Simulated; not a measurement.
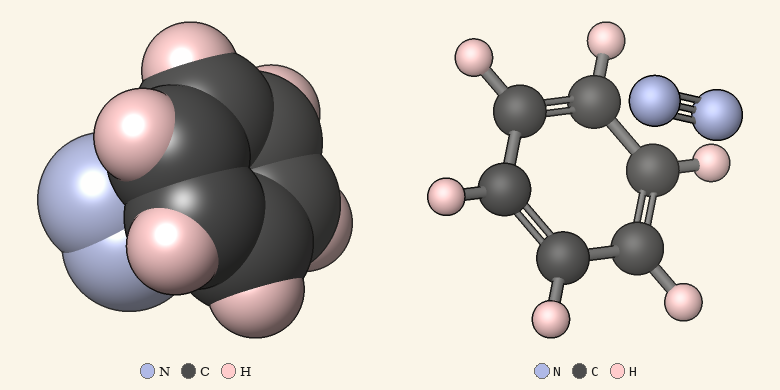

Both panels show the same species.

The computed structure is the end point of a PBE-D4/def2-SVP optimisation. No frequency run is at hand to confirm it as a minimum.

### Count the atoms of each element.

C₆H₆N₂, 14 atoms: 6 carbon, 6 hydrogen and 2 nitrogen. Judged by distances it falls into 2 fragments: N2, C6H6.

### What is its SMILES?

N#N.c1ccccc1

### Does it have rings?

Independent rings (smallest set): 1 of 6 members, 1 of them aromatic.

### How many bonds of each kind are drawn?

6 C–C, 6 C–H, 1 N–N.

Time and hardware: the calculation behind this (14 atoms in its input) needed 35 s (wall time) on 2 threads of AMD EPYC 7R13. The host was shared, so the time is rough. The program was a development build.
